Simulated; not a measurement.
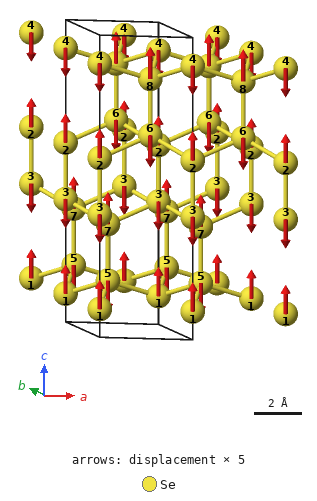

A relaxation of solid Se (built on the C_194 type) (coarse preliminary run). The starting structure is drawn; red arrows show the displacements (the part carried along by the change of the cell is left out), 5 times their true length.

The picture is a ball-and-stick view of the cell of the calculation, repeated 2 × 2 × 1 with one cell outlined, seen slightly off an axis.

Case: C type (P6_3/mmc, No. 194).

All numbers below come from DFT PBE, scalar-relativistic, plane waves, PAW. (plane-wave cutoff 420 eV; k-point mesh 6 × 6 × 2; occupations gaussian; smearing width 0.1 eV; no spin polarisation; cell and atoms relaxed; force threshold 0.04 eV/Å; at most 70 steps)

**What did the optimiser do to the structure, and how much energy did it gain?**

The largest moves relative to the cell, 0.28 Å, are those of Se5, Se6, Se7 and Se8. Se5 goes along −c. The drawn cell changes as follows: a = b 4.056 → 4.301 Å (+6.0 %), c 13.247 → 19.600 Å (+48.0 %); the volume changes by +66.4 %. Among the contacts that change: Se5–Se7 2.484 → 4.239 Å, Se1–Se4 2.484 → 4.188 Å, Se1–Se5 2.484 → 2.576 Å. Bonds break: Se1–Se4 (2.48 → 4.19 Å), Se2–Se3 (2.48 → 4.19 Å), Se5–Se7 (2.48 → 4.24 Å), Se6–Se8 (2.48 → 4.24 Å). Bond angles that change, for instance: Se6–Se2–Se6 109.5° → 113.2°. The space group stays P6_3/mmc (No. 194). Over 13 accepted moves (16 points after the start) the energy falls by 673 meV per atom. The largest force component goes from 0.66 to 0.0058 eV/Å. Pressure: 20.33 GPa at the start and 0.20 GPa at the end. The line search rejected the trial step at point 7 of the run. At 2 points the geometry stayed and the basis and grid were re-selected for the new cell (energy shift of 19.7 meV per atom at most each time). The run took of the order of 4 core-minutes on a shared host.
